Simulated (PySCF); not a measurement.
C$_{4}$H$_{9}$F$_{3}$Si$_{2}$

The calculation's input:

```
{"job": {"kind": "nmr", "xc": "PBE0", "basis": "pcSseg-1"}, "charge": 0, "multiplicity": 1}
F     -3.224656     1.340054     0.325846
C     -2.529629     0.350754    -0.252397
F     -3.378919    -0.672729    -0.441044
F     -2.168908     0.785502    -1.476284
Si    -0.963679    -0.156589     0.764397
C      0.060406    -1.381661    -0.267450
C      1.547699    -1.006309    -0.166436
C      1.788516     0.487230    -0.432288
Si     0.680236     1.506520     0.735830
H     -1.452009    -0.681360     2.072382
H     -0.118260    -2.428871     0.020700
H     -0.281339    -1.275314    -1.312350
H      2.141066    -1.619285    -0.866019
H      1.920880    -1.260724     0.842384
H      1.501449     0.736290    -1.469196
H      2.852736     0.749824    -0.324897
H      0.272208     2.832154     0.184708
H      1.321804     1.701851     2.073295
```

Command:

```sh
OMP_NUM_THREADS=1 python probes_run.py task.json out
```

Geometry: PBE0-D3(BJ)/def2-SVP.

The calculation used PBE0/pcSseg-1, SCF density, gas phase, non-relativistic (PySCF).

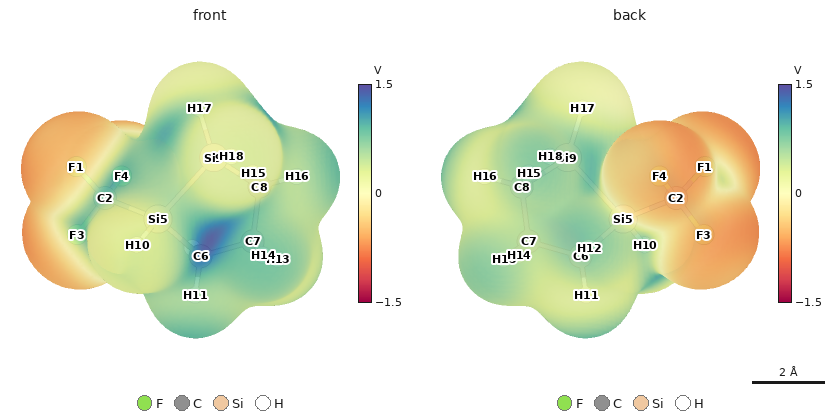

Figure 1. The molecular electrostatic potential painted on the density surface at 0.002 e/bohr³, seen from the front and from behind; the colour scale runs from red (negative) to blue (positive).

Where is the surface potential most negative and most positive?

Answer. The most negative region (about −0.7 V, or −16 kcal/mol for a unit charge) lies over F1, F3 and F4, the most positive (about +1.3 V, or +30 kcal/mol for a unit charge) over Si5 and Si9.

How polar is the molecule by this calculation?

Answer. Its dipole moment is 2.79 D.

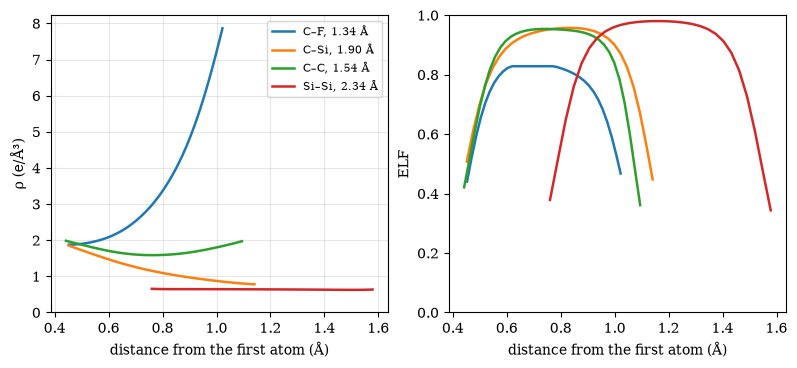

Figure 2. Total electron density and ELF along straight lines between neighbouring atoms. The curves leave out the atomic cores.

What kind of bonding do the profiles show?

Answer. C–F (1.34 Å): ρ is about 2.4 e/Å³ halfway; the ELF peaks at about 0.85 between the atoms; a shared but strongly polarised pair.
C–Si (1.90 Å): the density is about 0.92 e/Å³ at the midpoint; the ELF peaks at about 0.95 between the atoms: a shared electron pair.
C–C (1.54 Å): ρ is about 1.6 e/Å³ halfway; the ELF peaks at about 0.95 between the atoms: a shared electron pair.
Si–Si (2.34 Å): ρ is about 0.64 e/Å³ halfway; the ELF peaks at about 1 between the atoms: localised, covalent bonding.

The PBE0/pcSseg-1 NMR shielding run behind this (18 atoms in its input) took 1.9 min on one thread of Intel Xeon at 2.5 GHz, with a peak memory of 1 GiB. The host was shared with other jobs.
